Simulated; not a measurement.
# Single-point calculation of CH6O4Zr

- system: CH6O4Zr, multiplicity 2, SMILES C[O][Zr]([OH])([OH])[OH]
- method: UKS LC-wPBE/def2-TZVP

The geometry comes from this level: PBE0-D4/def2-TZVP.

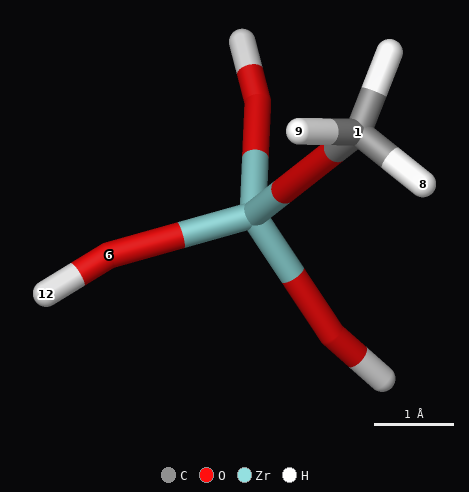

**Figure 1.** The structure (stick view, seen at an oblique angle; atoms are numbered from 1 in the order of the input). Sticks mark near contacts. Bond lengths as drawn: C–H 1.10 Å, C–O 1.39 Å, H–O 0.95 Å and O–Zr 1.92 to 1.93 Å.

The input:
```yaml
crystal:
  periodic: [false, false, false]
  atoms:
    - {symbol: C, position_ang: [0.000499, -1.656878, 1.643233]}
    - {symbol: O, position_ang: [0.000347, -0.673668, 0.667702]}
    - {symbol: Zr, position_ang: [0.000028, 0.689445, -0.683705]}
    - {symbol: O, position_ang: [1.736718, 0.736630, -1.529875]}
    - {symbol: O, position_ang: [-1.360125, 0.276841, -1.992895]}
    - {symbol: O, position_ang: [-0.376830, 2.394817, 0.143436]}
    - {symbol: H, position_ang: [0.950599, -2.203402, 1.643780]}
    - {symbol: H, position_ang: [-0.807546, -2.376710, 1.469240]}
    - {symbol: H, position_ang: [-0.141457, -1.217616, 2.637356]}
    - {symbol: H, position_ang: [2.641464, 0.926371, -1.753914]}
    - {symbol: H, position_ang: [-1.835190, -0.059110, -2.745355]}
    - {symbol: H, position_ang: [-0.808505, 3.163289, 0.501006]}
basis:
  gaussian: {orbitals: def2-TZVP}
magnetization: {spin_polarized: true, initial_magnetization: 1}
hamiltonian: {xc: {name: LC-wPBE}}
```

Run as:
```bash
dft run in.yaml --threads 4 --pin off --events-out ev --progress --plain --max-ram 11315MiB
```

The program's output:
```
Error: a molecule whose nuclei and cores have a total charge of 56 cannot have a net charge of 0 together with 1 unpaired electrons
```

What the run reported:

```tsv
quantity	value
outcome	refused by the program
hardware	4 threads of Arm Neoverse V2, 23 GiB of memory available, shared host
```

Diagnosis:

A setting was made wrong on purpose: the charge and multiplicity don't fit the number of electrons. The program refused the input: “a molecule whose nuclei and cores have a total charge of 56 cannot have a net charge of 0 together with 1 unpaired electrons”

Run time: the run behind this (12 atoms in its input) lasted 0.05 s of wall time on 4 threads of Arm Neoverse V2. The machine was shared, and the program was a development build.
